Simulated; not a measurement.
```json
{"atom": "C", "x (Å)": "-0.7891", "y (Å)": "-0.2440", "z (Å)": "-0.4192"}
{"atom": "C", "x (Å)": "0.0369", "y (Å)": "0.5722", "z (Å)": "0.4645"}
{"atom": "B", "x (Å)": "0.1151", "y (Å)": "-0.9074", "z (Å)": "0.5532"}
{"atom": "Si", "x (Å)": "-1.0145", "y (Å)": "1.5564", "z (Å)": "-0.6666"}
{"atom": "H", "x (Å)": "0.5686", "y (Å)": "-1.8966", "z (Å)": "1.0431"}
```

Geometry: PBE0-D3(BJ)/def2-SVP.

All numbers below come from isolated molecule in a Gaussian basis; Kohn-Sham density functional theory, functional PBE0.

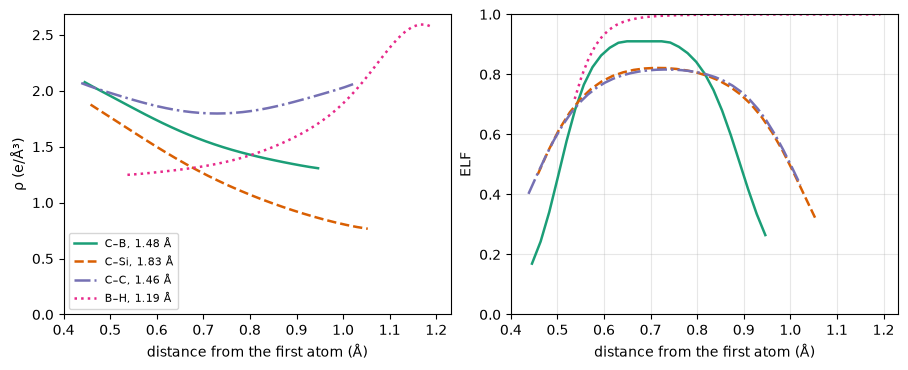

C2HBSi. Electron density and ELF along straight lines between neighbouring atoms. The curves leave out the atomic cores.

Q: Compare the contacts.

A: C–B (1.48 Å): ρ at the midpoint is about 1.5 e/Å³; the ELF peaks at about 0.90 between the atoms (localised, covalent bonding).
C–Si (1.83 Å): ρ is about 0.9 e/Å³ halfway; the ELF peaks at about 0.80 between the atoms: a shared electron pair.
C–C (1.46 Å): the density is about 1.8 e/Å³ at the midpoint; the ELF peaks at about 0.80 between the atoms, as expected for a shared electron pair.
B–H (1.19 Å): the density is about 1.3 e/Å³ at the midpoint; the ELF climbs to about 1 towards the hydrogen, as it does in any bond to H (a covalent bond by its length).

Run time: the run behind this (5 atoms in its input) took 9.6 s (wall time) on one thread of Intel Xeon at 2.5 GHz (Skylake/Cascade Lake). The command was `dft run input.yaml --threads 1 --pin off --max-ram 2610MiB --events-out events.jsonl --progress --plain --runs-dir runs`. The host was shared, so the time is rough. The program was a development build.
